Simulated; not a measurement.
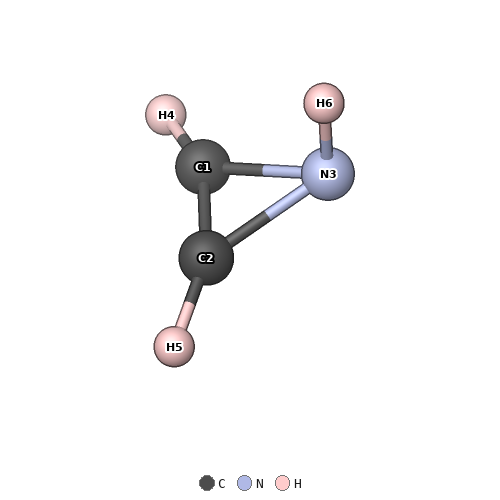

The system is C₂H₃N (SMILES C1=CN1) with the probe H2O; the picture shows it without the atoms that are moved over the map. The probe is moved over a plane parallel to the molecule's main plane, 2.66 Å above it. Coordinates scanned: (1) x of the probe's H atom; (2) y of the probe's H atom. Nothing is relaxed (molecule and probe rigid, the probe upright with H nearest the plane). The scan uses a 15 × 15 grid; 120 points were computed and 105 follow by symmetry. Energies: kcal/mol, counted from molecule and probe far apart, each relaxed in its own basis (no counterpoise correction). The calculation used RKS PBE0-D4/def2-SVPD.

Range: x of the probe's H atom from −2.94 to 2.94 Å; y of the probe's H atom from −2.94 to 2.94 Å.

Predict the map.

The lowest grid point is at x of the probe's H atom = 1.26 Å, y of the probe's H atom = 0.00 Å, −2.52 kcal/mol from molecule and probe far apart, each relaxed in its own basis (no counterpoise correction). It is the only kind of minimum in the scanned range. The highest grid point, x of the probe's H atom = −1.26 Å, y of the probe's H atom = 0.00 Å, lies 3.03 kcal/mol above the lowest. Fitted over the points near the minimum, the curvatures are about 0.08 and 0.095 eV/Å² along the soft and the stiff direction.

```
y of the probe's H atom ↓, x of the probe's H atom →  −2.94  −2.52  −2.10  −1.68  −1.26  −0.84  −0.42   0.00   0.42   0.84   1.26   1.68   2.10   2.52   2.94
                                                2.94  −0.17  −0.21  −0.26  −0.29  −0.31  −0.31  −0.28  −0.23  −0.18  −0.13  −0.09  −0.06  −0.04  −0.02  −0.01
                                                2.52  −0.24  −0.31  −0.39  −0.45  −0.49  −0.50  −0.48  −0.43  −0.38  −0.33  −0.28  −0.23  −0.18  −0.13  −0.09
                                                2.10  −0.32  −0.40  −0.49  −0.58  −0.64  −0.68  −0.69  −0.68  −0.65  −0.61  −0.55  −0.48  −0.39  −0.29  −0.21
                                                1.68  −0.36  −0.44  −0.52  −0.60  −0.69  −0.78  −0.87  −0.94  −0.99  −1.00  −0.95  −0.83  −0.67  −0.51  −0.37
                                                1.26  −0.37  −0.40  −0.41  −0.44  −0.54  −0.71  −0.93  −1.17  −1.38  −1.48  −1.44  −1.26  −1.01  −0.76  −0.54
                                                0.84  −0.34  −0.28  −0.17  −0.10  −0.17  −0.44  −0.86  −1.33  −1.74  −1.98  −1.96  −1.72  −1.36  −1.00  −0.71
                                                0.42  −0.30  −0.17   0.07   0.30   0.30  −0.08  −0.72  −1.42  −2.02  −2.37  −2.37  −2.07  −1.62  −1.18  −0.82
                                                0.00  −0.29  −0.12   0.18   0.48   0.51   0.09  −0.65  −1.45  −2.12  −2.52  −2.52  −2.20  −1.72  −1.25  −0.87
                                               −0.42  −0.30  −0.17   0.07   0.30   0.30  −0.08  −0.72  −1.42  −2.02  −2.37  −2.37  −2.07  −1.62  −1.18  −0.82
                                               −0.84  −0.34  −0.28  −0.17  −0.10  −0.17  −0.44  −0.86  −1.33  −1.74  −1.98  −1.96  −1.72  −1.36  −1.00  −0.71
                                               −1.26  −0.37  −0.40  −0.41  −0.44  −0.54  −0.71  −0.93  −1.17  −1.38  −1.48  −1.44  −1.26  −1.01  −0.76  −0.54
                                               −1.68  −0.36  −0.44  −0.52  −0.60  −0.69  −0.78  −0.87  −0.94  −0.99  −1.00  −0.95  −0.83  −0.67  −0.51  −0.37
                                               −2.10  −0.32  −0.40  −0.49  −0.58  −0.64  −0.68  −0.69  −0.68  −0.65  −0.61  −0.55  −0.48  −0.39  −0.29  −0.21
                                               −2.52  −0.24  −0.31  −0.39  −0.45  −0.49  −0.50  −0.48  −0.43  −0.38  −0.33  −0.28  −0.23  −0.18  −0.13  −0.09
                                               −2.94  −0.17  −0.21  −0.26  −0.29  −0.31  −0.31  −0.28  −0.23  −0.18  −0.13  −0.09  −0.06  −0.04  −0.02  −0.01
```

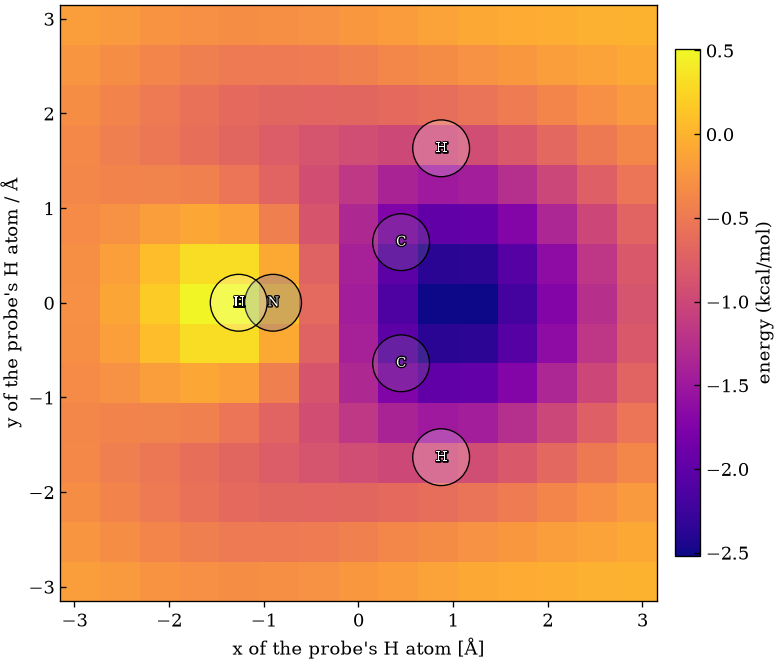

In the figure: one coloured cell a grid point, labelled circles for the molecule's atoms, projected on the plane.

Each point was launched as `dft run input.yaml --threads 1 --pin off --max-ram 2560MiB --backend cpu --events-out ev --progress --plain --runs-dir out`. Time for the 120 points that were run: 7.2 min on 1 thread of Arm Neoverse V1, on a shared host.
